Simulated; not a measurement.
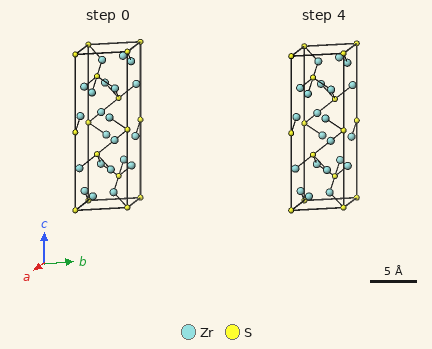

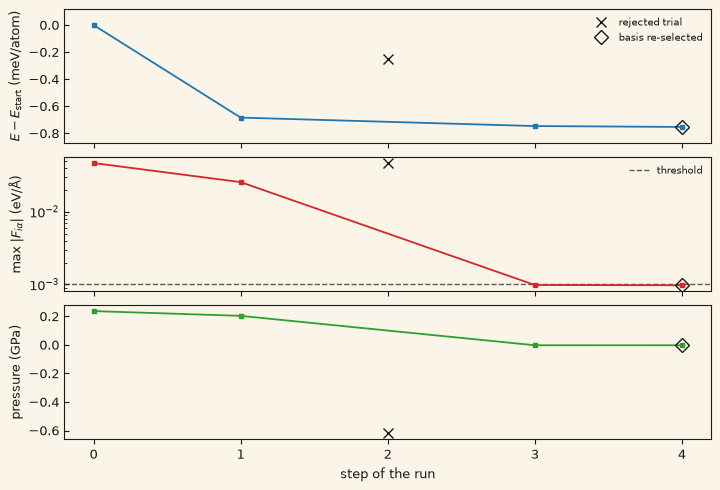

First and last geometry of a relaxation of solid Zr$_{3}$S (a generated structure, set up in R-3c), with the history of the run. A ball-and-stick model of the conventional cell (3 times the calculation's cell), seen slightly off an axis. Lengths and directions refer to the drawn axes.

Case: cell and atoms relaxed tightly for response.

All numbers below come from DFT PBE, scalar-relativistic, plane waves, PAW. Set-up: plane-wave cutoff 420 eV; k-point mesh 6 × 6 × 6; occupations fermi dirac; smearing width 0.15 eV; no spin polarisation; cell and atoms relaxed; force threshold 0.001 eV/Å; at most 60 steps.

### Did the run converge, and what did it change?

It converged. Over 2 accepted moves (4 points after the start) the energy falls by 0.8 meV per atom. Largest force component: 0.047 eV/Å at the start, 0.00098 eV/Å at the end. Pressure: 0.24 GPa at the start and 0.00 GPa at the end. The line search rejected the trial step at point 2 of the run. At 1 point the geometry stayed and the basis and grid were re-selected for the new cell (energy shift of less than 0.05 meV per atom at most each time). The largest moves relative to the cell, 0.009 Å, are those of Zr atoms. S stays in place. The drawn cell changes as follows: a = b 5.908 → 5.942 Å (+0.6 %), c 17.293 → 17.111 Å (−1.1 %); the volume changes by +0.1 %. Near-neighbour distances that change, for instance: Zr–Zr 3.488 → 3.516 Å, Zr–Zr 3.446 → 3.423 Å, S–Zr 2.476 → 2.481 Å. The space group stays R-3c (No. 167).

Cost: the PBE cell relaxation behind this (8 atoms in its input) took 13 s of wall time on 4 threads of Intel Xeon 6975P-C (Granite Rapids), with a peak memory of 0.78 GiB. Launch command: `dft run input.yaml --threads 4 --pin off --max-ram 12288MiB --backend cpu --events-out ev --progress --plain --runs-dir out`. The host was shared with other jobs. The program was a development build.
